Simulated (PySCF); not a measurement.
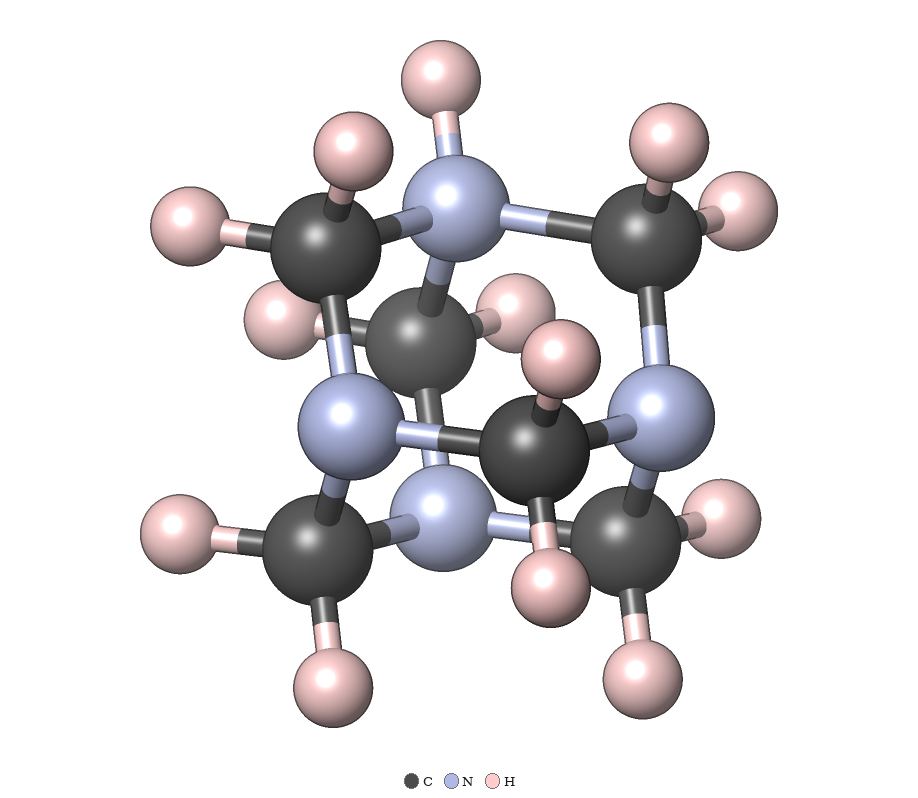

Charge +1, singlet. The computed structure is the end point of a PBE0-D3(BJ)/def2-SVP optimisation. No frequency run is at hand to confirm it as a minimum.

Draw it as a skeletal formula.

SMILES: C1N2CN3CN1C[NH+](C2)C3

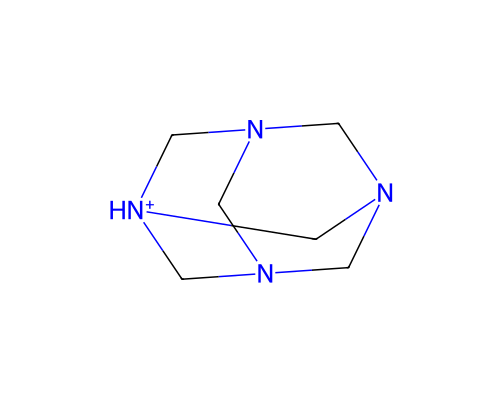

Time and hardware: the PBE0-D3(BJ)/def2-SVP geometry optimisation behind this (23 atoms in its input) needed 2 min of wall time on one thread of Arm Neoverse V1, with a peak memory of 1 GiB. The host was shared, so the time is rough.
